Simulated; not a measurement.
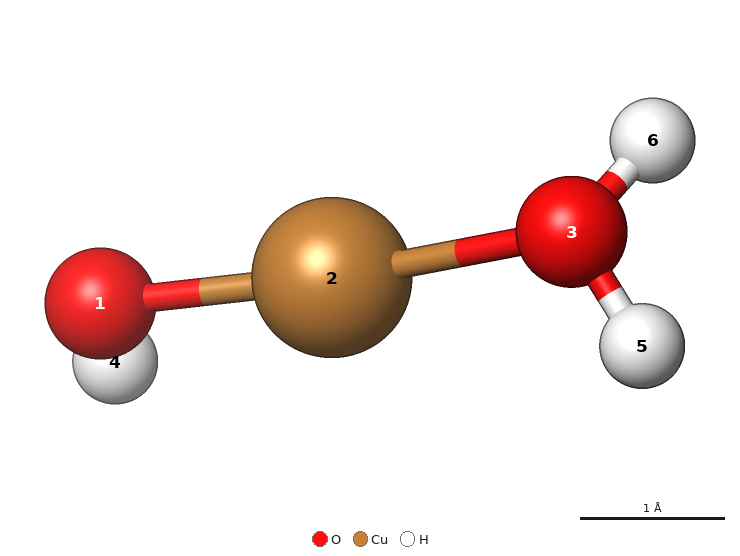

Source: calculation with the program.

Orthographic view with a scale bar. Charge 0, singlet. Geometry: atoms displaced at random (about 0.04 Å) from a stationary point of PBE0-D4.

Write Cartesian coordinates in Å in the frame of the picture: x to the right, y up, z towards the viewer, origin at the mean of the atomic positions.

```xyz
6
CuH3O2
O   -2.11  -0.19  -0.80
Cu  -0.49   0.00  -0.04
O    1.18   0.31   0.95
H   -2.01  -0.59  -1.72
H    1.68  -0.48   1.05
H    1.75   0.95   0.55
```

Timing: the PBE-D4/def2-TZVPP run behind this (6 atoms in its input) took 1.3 s on 4 threads (processor not recorded). The program was a development build.
